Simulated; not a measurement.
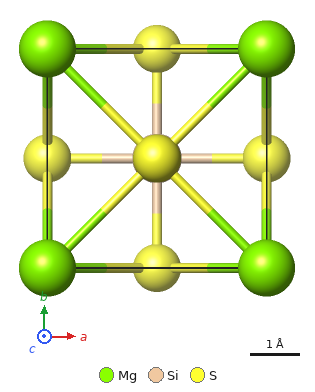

Crystalline MgSiS₃ (built on the cubic perovskite type), before the relaxation. Style: ball-and-stick. Shown: the cell of the calculation, along the c axis.

Level of theory: DFT, r2SCAN+rVV10, plane waves, PAW.

The input:
```yaml
crystal:
  lattice:
    - [4.505108994, 0.0, 0.0]
    - [0.0, 4.505108994, 0.0]
    - [0.0, 0.0, 4.505108994]
  atoms:
    - { symbol: Mg, position: [0.0, 0.0, 0.0] }
    - { symbol: Si, position: [0.5, 0.5, 0.5] }
    - { symbol: S, position: [0.5, 0.5, 0.0] }
    - { symbol: S, position: [0.5, 0.0, 0.5] }
    - { symbol: S, position: [0.0, 0.5, 0.5] }
kpoints:
  mp_grid: { grid: [6, 6, 6] }
hamiltonian:
  xc: r2scan
  dispersion: rvv10
scf:
  occupations: { method: fermi_dirac, width: 0.03 }
relax:
  f_tol: 0.01
  cell: {}
  max_steps: 120
```

Command:
```bash
dft run input.yaml --threads 2 --pin off --max-ram 2211MiB --backend cpu --events-out ev --progress --plain --runs-dir out
```

Question: Predict the outcome.

Answer: No atom moves by more than 0.005 Å relative to the cell. Cell: a = b = c 4.505 → 4.526 Å (+0.5 %). Volume +1.4 %. Among the contacts that change: Mg1–S3 3.186 → 3.200 Å, Si2–S3 2.253 → 2.263 Å. The space group stays Pm-3m (No. 221). After 2 accepted moves (3 points after the start) the energy has fallen by 0.9 meV per atom. All forces vanish by symmetry, so only the cell relaxes. The pressure goes from 1.14 to 0.01 GPa. The SCF was repeated once at an unchanged geometry on a basis and grid sized afresh for the cell, which shifted the energy by less than 0.05 meV per atom at most.

Step by step:

| step | E − E(0), meV/atom | pressure, GPa | volume, Å³/atom | note |
| --- | --- | --- | --- | --- |
| 0 | 0.00 | 1.14 | 18.287 |  |
| 1 | -0.77 | 0.35 | 18.459 |  |
| 2 | -0.85 | 0.01 | 18.537 |  |
| 3 | -0.88 | 0.01 | 18.537 | same geometry, new basis |

Final geometry:

```
Mg Si S
1.0
     4.52553    0.00000    0.00000
     0.00000    4.52553    0.00000
     0.00000    0.00000    4.52553
Mg Si S
1 1 3
Cartesian
  4.5255 4.5255 4.5255
  2.2628 2.2628 2.2628
  2.2628 2.2628 4.5255
  2.2628 4.5255 2.2628
  4.5255 2.2628 2.2628
```

Time and hardware: the r2SCAN+rVV10 relaxation behind this (5 atoms in its input) took 15 s (wall time) on 2 threads of Arm Neoverse V2, with a peak memory of 0.68 GiB. The host was shared, and the program was a development build.
